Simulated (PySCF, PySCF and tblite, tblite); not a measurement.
**C₅H₇NOSe: a path driven as rotation about a bond, and NMR exchange**

Aim: the barrier and rate of rotation about a bond in C₅H₇NOSe (`O=CNC1=CCC[Se]1`), and what it does to NMR lines.

Programs: PySCF 2.14.0 with density-fitted response routines of our own, and tblite 0.8.0. All values are computed, except where a source is named. Atoms count from 0 throughout.

## 1. The molecule as given

15 atoms, charge 0, multiplicity 1; geometry from: force field or distance geometry start.

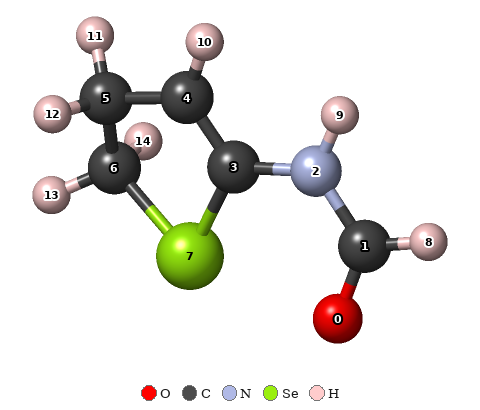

The starting geometry (oxygen red, carbon dark grey, nitrogen light blue, selenium green, hydrogen pink), atoms numbered.

## 2. GFN2-xTB relaxation, start minimum

What the job is given:

```
{"job": {"xc": "GFN2-xTB", "basis": "xTB", "kind": "relax"}, "charge": 0, "multiplicity": 1}
O      2.591000     0.912700     1.805900
C      2.844100     0.038700     0.939100
N      1.887000    -0.399400    -0.009800
C      0.494800     0.010100    -0.030900
C     -0.303100    -0.302600    -1.029300
C     -1.738200     0.093200    -0.910800
C     -2.035500     0.288700     0.571900
Se    -0.385800     0.859900     1.450300
H      3.848500    -0.394400     0.925300
H      2.213400    -1.034000    -0.764500
H      0.063500    -0.794000    -1.930400
H     -2.394600    -0.692500    -1.340100
H     -1.897700     1.050200    -1.443500
H     -2.831200     1.041800     0.718600
H     -2.360500    -0.670200     1.026300
```

Command:

```console
OMP_NUM_THREADS=1 python ens_run.py task.json out
```

The driver reads the study from task.json and runs its stages one after another.

What it wrote:

```text
step      E/eV     max force
  0    -664.05569    3.480
  1    -664.23662    3.355
  2    -664.35427    0.913
  3    -664.40018    0.635
  4    -664.43595    0.723
  5    -664.45747    0.383
  6    -664.47562    0.332
  7    -664.48544    0.291
  8    -664.49736    0.375
  9    -664.50569    0.326
 10    -664.51321    0.284
 11    -664.51947    0.250
 12    -664.52577    0.258
 13    -664.53157    0.226
 14    -664.53624    0.155
 15    -664.54026    0.185
 16    -664.54334    0.145
 17    -664.54518    0.130
 18    -664.54641    0.108
 19    -664.54736    0.098
 20    -664.54812    0.080
 21    -664.54877    0.089
 22    -664.54940    0.076
 23    -664.55010    0.077
 24    -664.55074    0.070
 25    -664.55115    0.050
 26    -664.55139    0.044
 27    -664.55161    0.051
 28    -664.55193    0.069
 29    -664.55236    0.068
 30    -664.55285    0.064
 31    -664.55329    0.049
 32    -664.55370    0.049
 33    -664.55407    0.050
 34    -664.55437    0.043
 35    -664.55459    0.033
 36    -664.55479    0.033
 37    -664.55501    0.036
 38    -664.55523    0.037
 39    -664.55538    0.030
 40    -664.55548    0.020
 41    -664.55556    0.022
 42    -664.55564    0.025
 43    -664.55574    0.026
 44    -664.55585    0.021
 45    -664.55596    0.024
 46    -664.55607    0.027
 47    -664.55618    0.029
 48    -664.55629    0.026
 49    -664.55637    0.020
 50    -664.55641    0.018
 51    -664.55646    0.017
 52    -664.55651    0.019
 53    -664.55657    0.020
 54    -664.55664    0.018
 55    -664.55671    0.019
 56    -664.55680    0.028
 57    -664.55691    0.033
 58    -664.55704    0.023
 59    -664.55714    0.019
 60    -664.55722    0.026
 61    -664.55730    0.027
 62    -664.55738    0.033
 63    -664.55744    0.020
 64    -664.55747    0.026
 65    -664.55750    0.017
 66    -664.55752    0.022
 67    -664.55755    0.020
 68    -664.55756    0.009
 69    -664.55757    0.007
 70    -664.55757    0.006
 71    -664.55758    0.007
 72    -664.55758    0.005
 73    -664.55758    0.004
 74    -664.55759    0.003
 75    -664.55759    0.004
 76    -664.55759    0.003
 77    -664.55759    0.004
 78    -664.55759    0.005
 79    -664.55759    0.005
 80    -664.55760    0.005
 81    -664.55760    0.003
 82    -664.55760    0.003
 83    -664.55760    0.004
 84    -664.55760    0.004
 85    -664.55760    0.003
 86    -664.55761    0.002
```

Hardware: 1 thread of Intel Xeon at 2.50GHz, shared host.

Gain 0.502 eV; displacement 0.16 Å root mean square.

## 3. Relaxed scan, rotation

What the job is given:

```
{"job": {"xc": "GFN2-xTB", "basis": "xTB", "coordinate": [["t", [0, 1, 2, 3], 0.25], ["t", [0, 1, 2, 9], 0.25], ["t", [8, 1, 2, 3], 0.25], ["t", [8, 1, 2, 9], 0.25]], "kind": "drive"}, "charge": 0, "multiplicity": 1}
O      2.331360     0.694541     1.922722
C      2.709104     0.058577     0.968050
N      1.909805    -0.360276    -0.034018
C      0.545098    -0.093134    -0.048077
C     -0.287603    -0.379808    -1.049361
C     -1.713550     0.058908    -0.896018
C     -1.987489     0.340948     0.578240
Se    -0.254372     0.757336     1.460341
H      3.761260    -0.238376     0.830264
H      2.292788    -0.864169    -0.821300
H      0.030288    -0.851078    -1.966484
H     -2.397993    -0.705478    -1.270940
H     -1.872126     0.960846    -1.497771
H     -2.677764     1.168960     0.723694
H     -2.393222    -0.539808     1.078747
```

What it wrote:

```text
point  coordinate     E/eV
  0    103.000     -664.50731
  1    117.100     -664.36187
  2    131.600     -664.13736
  3    146.600     -663.87455
  4    162.300     -663.64229
  5    178.400     -663.51300
  6    194.600     -663.52095
  7    211.200     -663.82665
  8    226.000     -664.08278
  9    240.600     -664.29753
 10    254.800     -664.43943
 11    269.000     -664.49334
```

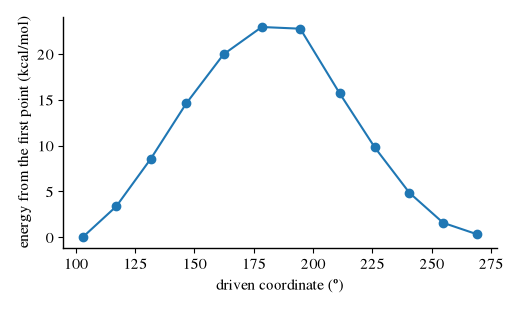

Energy along the scan.

## 4. Nudged elastic band, leg 1

The job, as its differences from that of step 3:

```diff
@@ -1,2 +1,2 @@
-{"job": {"xc": "GFN2-xTB", "basis": "xTB", "coordinate": [["t", [0, 1, 2, 3], 0.25], ["t", [0, 1, 2, 9], 0.25], ["t", [8, 1, 2, 3], 0.25], ["t", [8, 1, 2, 9], 0.25]], "kind": "drive"}, "charge": 0, "multiplicity": 1}
+{"job": {"xc": "GFN2-xTB", "basis": "xTB", "kind": "neb"}, "charge": 0, "multiplicity": 1}
 O      2.331360     0.694541     1.922722
```

What it wrote:

```text
image   E - E0 / eV
  0       0.0000
  1       0.4897
  2       1.0572
  3       0.5594
  4       0.1815
  5       0.0823
  6       0.0635
```

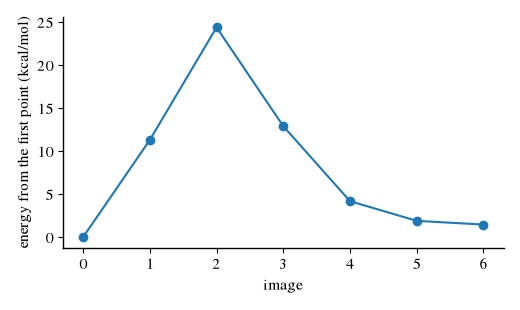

Energy along the band.

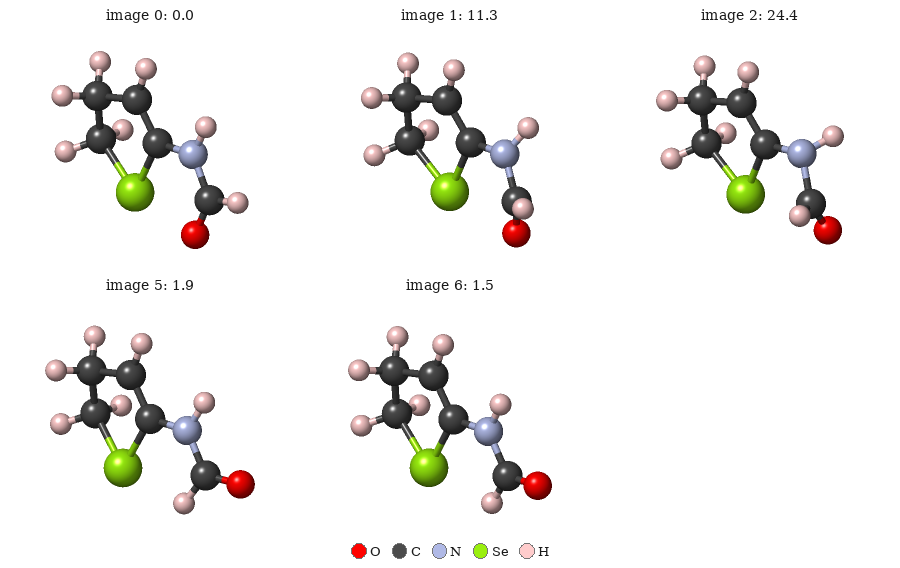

Images along the band, with energies in kcal/mol.

## 5. Saddle search, leg 1

What the job is given:

```
{"job": {"xc": "GFN2-xTB", "basis": "xTB", "kind": "saddle"}, "charge": 0, "multiplicity": 1}
O      2.588493    -0.041522     2.050419
C      2.703770     0.166225     0.881889
N      1.954197    -0.487255    -0.135766
C      0.584088    -0.163691    -0.104780
C     -0.270262    -0.351318    -1.105267
C     -1.685847     0.102543    -0.922045
C     -1.949801     0.372353     0.559987
Se    -0.215908     0.619995     1.475467
H      3.402519     0.911242     0.463762
H      2.076838    -1.495984    -0.068784
H      0.035631    -0.766785    -2.051607
H     -2.381699    -0.654074    -1.292201
H     -1.846109     1.008844    -1.515101
H     -2.560438     1.258546     0.723317
H     -2.435473    -0.479120     1.040709
```

What it wrote:

```text
step      E/eV     max force
  0    -663.50041   0.0097
  1    -663.50243   0.2154
  2    -663.50140   0.0572
  3    -663.50088   0.0078
  4    -663.50139   0.0206
  5    -663.50193   0.0257
  6    -663.50250   0.0153
  7    -663.50332   0.0413
  8    -663.50283   0.0086
  9    -663.50330   0.0153
 10    -663.50378   0.0179
 11    -663.50428   0.0114
 12    -663.50499   0.0263
 13    -663.50573   0.0304
 14    -663.50649   0.0304
 15    -663.50756   0.0488
 16    -663.50867   0.0299
 17    -663.51009   0.0913
 18    -663.50929   0.0130
 19    -663.51011   0.0305
 20    -663.50963   0.0088
 21    -663.51009   0.0092
 22    -663.51055   0.0144
 23    -663.51099   0.0144
 24    -663.51160   0.0197
 25    -663.51217   0.0224
 26    -663.51271   0.0127
 27    -663.51338   0.0341
 28    -663.51299   0.0064
 29    -663.51336   0.0124
 30    -663.51370   0.0142
 31    -663.51401   0.0085
 32    -663.51437   0.0210
 33    -663.51466   0.0242
 34    -663.51486   0.0232
 35    -663.51497   0.0388
 36    -663.51499   0.0000
lowest wavenumbers (cm-1): -291.0 41.8 99.2 131.1 230.7 256.7
```

Hardware: 1 thread of Intel Xeon at 2.50GHz, shared host.

Point group C1; 1 imaginary mode, 291i cm⁻¹, carried by H8, O0, C1, H9. It was not shown to link both ends.

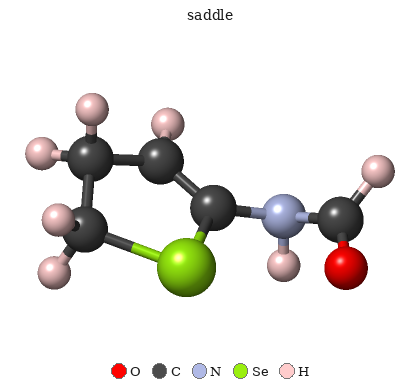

The saddle point.

## 6. Saddle search, leg 1

What the job is given:

```
{"job": {"xc": "GFN2-xTB", "basis": "xTB", "kind": "saddle"}, "charge": 0, "multiplicity": 1}
O      2.517687    -0.062508     2.067287
C      2.708010     0.137552     0.906816
N      1.958118    -0.446600    -0.152117
C      0.584109    -0.138158    -0.110531
C     -0.277818    -0.358616    -1.099412
C     -1.693542     0.099215    -0.919004
C     -1.947913     0.385805     0.561128
Se    -0.207530     0.678973     1.452184
H      3.481360     0.829555     0.529449
H      2.088885    -1.454623    -0.173797
H      0.023841    -0.798475    -2.036682
H     -2.393143    -0.659112    -1.280018
H     -1.855305     0.998974    -1.521698
H     -2.578523     1.258834     0.718673
H     -2.408237    -0.470815     1.057721
```

What it wrote:

```text
step      E/eV     max force
  0    -663.51300   0.1550
  1    -663.50205   0.1349
  2    -663.50124   0.2127
  3    -663.50393   0.2627
  4    -663.50586   0.2518
  5    -663.50449   0.4362
  6    -663.50822   0.0519
  7    -663.50985   0.1204
  8    -663.50894   0.0175
  9    -663.50990   0.0394
 10    -663.50933   0.0088
 11    -663.50988   0.0108
 12    -663.51041   0.0171
 13    -663.51094   0.0171
 14    -663.51164   0.0254
 15    -663.51229   0.0293
 16    -663.51291   0.0156
 17    -663.51364   0.0451
 18    -663.51322   0.0072
 19    -663.51363   0.0152
 20    -663.51399   0.0181
 21    -663.51430   0.0093
 22    -663.51464   0.0272
 23    -663.51445   0.0045
 24    -663.51464   0.0091
 25    -663.51478   0.0100
 26    -663.51489   0.0050
 27    -663.51497   0.0163
 28    -663.51499   0.0071
 29    -663.51499   0.0000
lowest wavenumbers (cm-1): -291.0 41.9 99.2 131.1 230.7 256.7
```

Point group C1; 1 imaginary mode, 291i cm⁻¹, carried by H8, O0, C1, H9. It was not shown to link both ends.

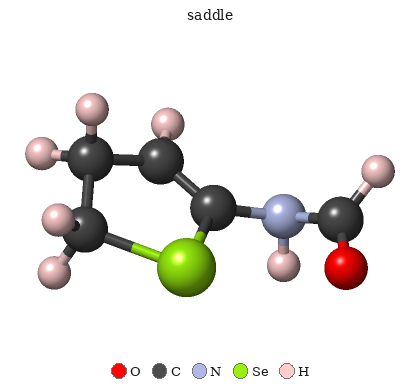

The saddle point.

## 7. Saddle search, other pyramid

What the job is given:

```
{"job": {"xc": "GFN2-xTB", "basis": "xTB", "kind": "saddle"}, "charge": 0, "multiplicity": 1}
O      2.583884     0.471093     1.865569
C      2.703783     0.232943     0.703658
N      1.908991    -0.708175    -0.012538
C      2.720393    -1.768892    -0.479683
C      2.412380    -3.056752    -0.412662
C      3.419503    -4.039392    -0.926520
C      4.403852    -3.314099    -1.842070
Se     4.445591    -1.410837    -1.309084
H      3.430578     0.742769     0.049119
H      1.503900    -0.235536    -0.822877
H      1.493840    -3.406309     0.028987
H      2.930988    -4.852269    -1.467858
H      3.942006    -4.482054    -0.072016
H      5.411756    -3.720387    -1.783267
H      4.073020    -3.343909    -2.881662
```

What it wrote:

```text
step      E/eV     max force
  0    -663.43639   0.9587
  1    -663.45388   0.5090
  2    -663.45944   0.3295
  3    -663.45971   0.0871
  4    -663.45982   0.0854
  5    -663.45997   0.0199
  6    -663.46005   0.0413
  7    -663.46007   0.0071
  8    -663.46007   0.0010
lowest wavenumbers (cm-1): -231.0 31.9 91.2 124.5 241.9 259.0
```

Hardware: 1 thread of Intel Xeon at 2.50GHz, shared host.

Point group C1; 1 imaginary mode, 231i cm⁻¹, carried by H8, O0, C1. Steps downhill from it reached both ends.

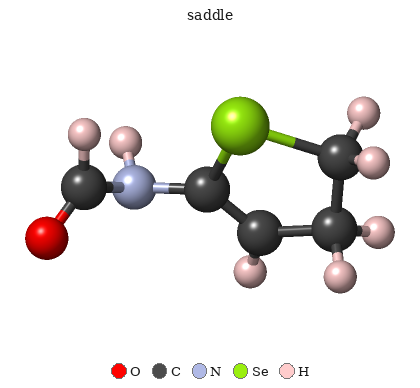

The saddle point.

## 8. Shieldings, start: PBE/pcSseg-1

What the job is given:

```
{"job": {"kind": "nmr", "xc": "PBE", "basis": "pcSseg-1", "pop": false}, "charge": 0, "multiplicity": 1}
O      2.331360     0.694541     1.922722
C      2.709104     0.058577     0.968050
N      1.909805    -0.360276    -0.034018
C      0.545098    -0.093134    -0.048077
C     -0.287603    -0.379808    -1.049361
C     -1.713550     0.058908    -0.896018
C     -1.987489     0.340948     0.578240
Se    -0.254372     0.757336     1.460341
H      3.761260    -0.238376     0.830264
H      2.292788    -0.864169    -0.821300
H      0.030288    -0.851078    -1.966484
H     -2.397993    -0.705478    -1.270940
H     -1.872126     0.960846    -1.497771
H     -2.677764     1.168960     0.723694
H     -2.393222    -0.539808     1.078747
```

What it wrote:

```text
coarse grid: 60840 points
cycle   1  E = -2725.0236626789  dE =  2.580e-01  |g| = 1.258e+00  |ddm| = 3.958e+00
cycle   2  E = -2723.2938720163  dE =  1.730e+00  |g| = 2.893e+00  |ddm| = 4.267e+00
cycle   3  E = -2725.0833871589  dE = -1.790e+00  |g| = 8.539e-01  |ddm| = 4.095e+00
cycle   4  E = -2725.1998170648  dE = -1.164e-01  |g| = 3.638e-01  |ddm| = 9.749e-01
cycle   5  E = -2725.2197393942  dE = -1.992e-02  |g| = 2.256e-01  |ddm| = 6.726e-01
cycle   6  E = -2725.2340012628  dE = -1.426e-02  |g| = 9.317e-02  |ddm| = 3.524e-01
cycle   7  E = -2725.2360237131  dE = -2.022e-03  |g| = 2.089e-02  |ddm| = 8.818e-02
cycle   8  E = -2725.2361309594  dE = -1.072e-04  |g| = 8.352e-03  |ddm| = 2.731e-02
cycle   9  E = -2725.2361464552  dE = -1.550e-05  |g| = 2.057e-03  |ddm| = 8.362e-03
cycle  10  E = -2725.2361473202  dE = -8.650e-07  |g| = 8.594e-04  |ddm| = 2.759e-03
final grid: 128920 points
cycle  11  E = -2725.2362020739  dE =  4.306e-07  |g| = 1.586e-03  |ddm| = 3.204e-03
cycle  12  E = -2725.2361995666  dE =  2.507e-06  |g| = 3.563e-03  |ddm| = 5.427e-03
cycle  13  E = -2725.2362025905  dE = -3.024e-06  |g| = 7.663e-04  |ddm| = 3.817e-03
cycle  14  E = -2725.2362027150  dE = -1.245e-07  |g| = 1.268e-04  |ddm| = 7.287e-04
cycle  15  E = -2725.2362027186  dE = -3.564e-09  |g| = 1.659e-05  |ddm| = 1.366e-04
cycle  16  E = -2725.2362027186  dE = -6.048e-11  |g| = 4.668e-06  |ddm| = 1.662e-05
converged SCF energy = -2725.2362027186

GIAO shielding tensors (ppm)
atom      isotropic    diamagn.    paramagn.     s11        s22        s33       span
  0 O      -87.496     404.559    -492.055   -384.941   -196.447    318.900    703.841
  1 C       29.752     242.805    -213.053    -59.560     58.413     90.402    149.962
  2 N       96.007     328.305    -232.297    -14.815    140.031    162.806    177.621
  3 C       39.105     257.207    -218.102    -50.720     56.212    111.823    162.543
  4 C       80.562     253.796    -173.234     14.875    102.563    124.248    109.373
  5 C      145.599     246.718    -101.119    120.110    152.142    164.546     44.436
  6 C      146.575     249.075    -102.500    104.649    162.075    172.999     68.350
  7 Se    1285.234    2996.140   -1710.906    904.958    976.965   1973.779   1068.821
  8 H       23.636      24.170      -0.534     19.405     23.102     28.401      8.996
  9 H       24.958      33.688      -8.730     21.144     25.664     28.064      6.920
 10 H       26.681      32.955      -6.273     23.801     25.953     30.289      6.488
 11 H       28.724      28.678       0.046     24.203     26.567     35.403     11.200
 12 H       28.632      29.001      -0.369     23.409     26.908     35.579     12.170
 13 H       29.025      29.383      -0.358     24.193     26.947     35.935     11.742
 14 H       28.424      30.142      -1.718     21.939     27.296     36.038     14.099
```

Wall time 2.2 min (1 thread of Intel Xeon at 2.50GHz, shared host); peak memory 0.73 GiB.

Key values: HOMO -4.47 eV, LUMO -1.33 eV; dipole 3.87 D.

## 9. Shieldings, saddle of leg 1: PBE/pcSseg-1

What the job is given:

```
{"job": {"kind": "nmr", "xc": "PBE", "basis": "pcSseg-1", "pop": false}, "charge": 0, "multiplicity": 1}
O      2.583884     0.471093     1.865569
C      2.703783     0.232943     0.703658
N      1.908991    -0.708175    -0.012538
C      0.558996    -0.285212    -0.030727
C     -0.235991    -0.303423    -1.091675
C     -1.628585     0.222779    -0.925168
C     -1.979377     0.247685     0.561287
Se    -0.293931     0.389596     1.584690
H      3.430578     0.742769     0.049119
H      1.955886    -1.604958     0.475026
H      0.101065    -0.642405    -2.057305
H     -2.346532    -0.392926    -1.470989
H     -1.672978     1.231573    -1.348843
H     -2.626496     1.081181     0.827593
H     -2.459294    -0.682519     0.870303
```

What it wrote:

```text
coarse grid: 60840 points
cycle   1  E = -2725.0035365976  dE =  1.720e-01  |g| = 1.226e+00  |ddm| = 3.922e+00
cycle   2  E = -2723.9675510394  dE =  1.036e+00  |g| = 2.417e+00  |ddm| = 2.691e+00
cycle   3  E = -2725.0985474604  dE = -1.131e+00  |g| = 7.067e-01  |ddm| = 2.462e+00
cycle   4  E = -2725.1847667112  dE = -8.622e-02  |g| = 2.318e-01  |ddm| = 6.157e-01
cycle   5  E = -2725.1936239235  dE = -8.857e-03  |g| = 1.137e-01  |ddm| = 3.847e-01
cycle   6  E = -2725.1974031304  dE = -3.779e-03  |g| = 3.017e-02  |ddm| = 1.851e-01
cycle   7  E = -2725.1976310828  dE = -2.280e-04  |g| = 1.033e-02  |ddm| = 4.207e-02
cycle   8  E = -2725.1976495984  dE = -1.852e-05  |g| = 5.069e-03  |ddm| = 1.216e-02
cycle   9  E = -2725.1976556053  dE = -6.007e-06  |g| = 1.237e-03  |ddm| = 5.434e-03
final grid: 128920 points
cycle  10  E = -2725.1976661399  dE =  1.888e-06  |g| = 2.956e-03  |ddm| = 5.028e-03
cycle  11  E = -2725.1976508749  dE =  1.526e-05  |g| = 8.068e-03  |ddm| = 1.118e-02
cycle  12  E = -2725.1976683844  dE = -1.751e-05  |g| = 7.427e-04  |ddm| = 8.098e-03
cycle  13  E = -2725.1976685086  dE = -1.243e-07  |g| = 1.345e-04  |ddm| = 7.544e-04
cycle  14  E = -2725.1976685117  dE = -3.011e-09  |g| = 5.241e-05  |ddm| = 1.133e-04
cycle  15  E = -2725.1976685122  dE = -5.411e-10  |g| = 5.875e-06  |ddm| = 4.337e-05
converged SCF energy = -2725.1976685122

GIAO shielding tensors (ppm)
atom      isotropic    diamagn.    paramagn.     s11        s22        s33       span
  0 O     -299.107     400.967    -700.074   -755.699   -447.919    306.298   1061.997
  1 C       -4.391     247.023    -251.415   -102.307     13.929     75.204    177.511
  2 N      142.495     323.918    -181.423     89.687    145.028    192.769    103.082
  3 C       26.327     258.642    -232.315    -50.772     57.190     72.563    123.336
  4 C       56.943     250.803    -193.860    -28.849     77.716    121.963    150.812
  5 C      142.849     248.287    -105.438    115.582    149.464    163.502     47.919
  6 C      145.051     248.619    -103.568     99.099    164.332    171.722     72.623
  7 Se    1336.702    2998.603   -1661.901    859.175   1144.106   2006.824   1147.649
  8 H       22.471      26.116      -3.645     18.245     22.030     27.137      8.892
  9 H       28.600      32.239      -3.640     23.241     26.674     35.883     12.642
 10 H       25.941      32.100      -6.160     24.027     24.373     29.422      5.395
 11 H       28.758      28.726       0.033     24.295     26.676     35.304     11.009
 12 H       28.532      29.377      -0.845     23.948     26.875     34.774     10.826
 13 H       28.678      29.373      -0.695     23.440     26.743     35.851     12.412
 14 H       27.996      30.096      -2.099     21.435     27.070     35.484     14.049
```

It took 2.6 min on 1 thread of Intel Xeon at 2.50GHz, shared host; peak memory 0.76 GiB.

This run: HOMO -4.71 eV, LUMO -2.49 eV; dipole 2.40 D.

Orbitals, density, ELF and potential are computed afterwards from the orbital file.

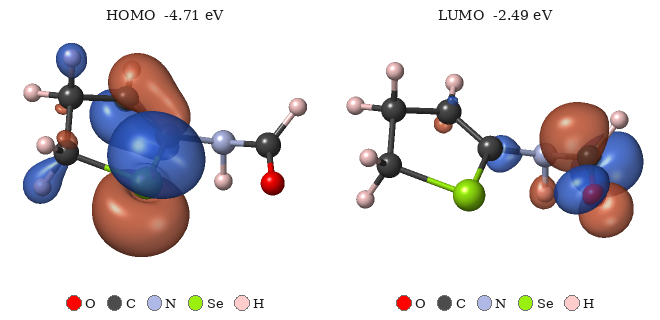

Frontier orbitals at PBE/pcSseg-1; each surface holds 70 % of the orbital's density, blue and red mark the sign.

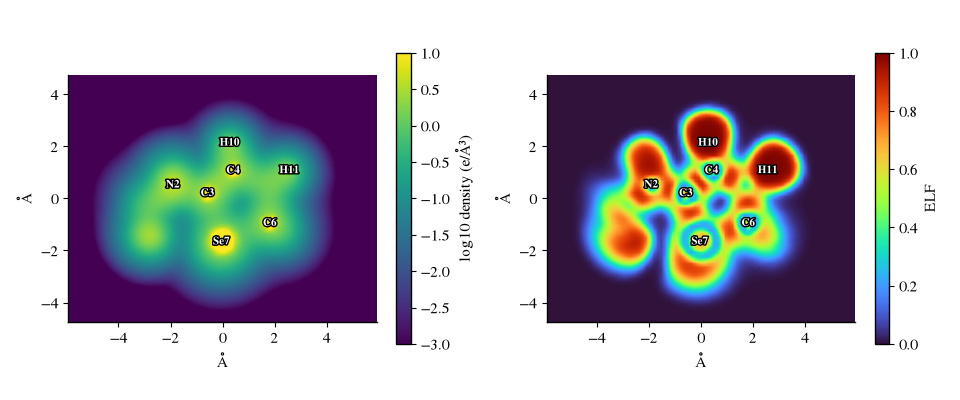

Density (left) and ELF (right) in a plane through or near 7 of the atoms.

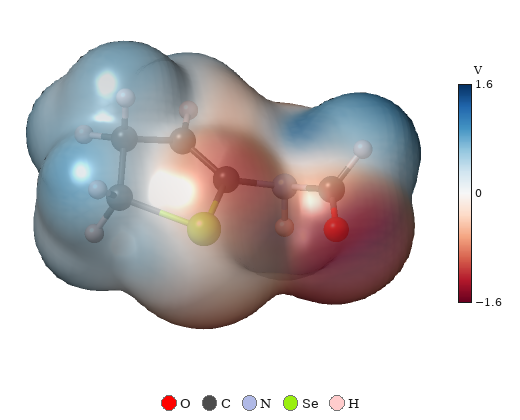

The potential that a unit positive charge feels on the 0.002 e/bohr³ surface, from -1.28 V near O0 to 1.60 V near H9.

[end of part 1 of 2]
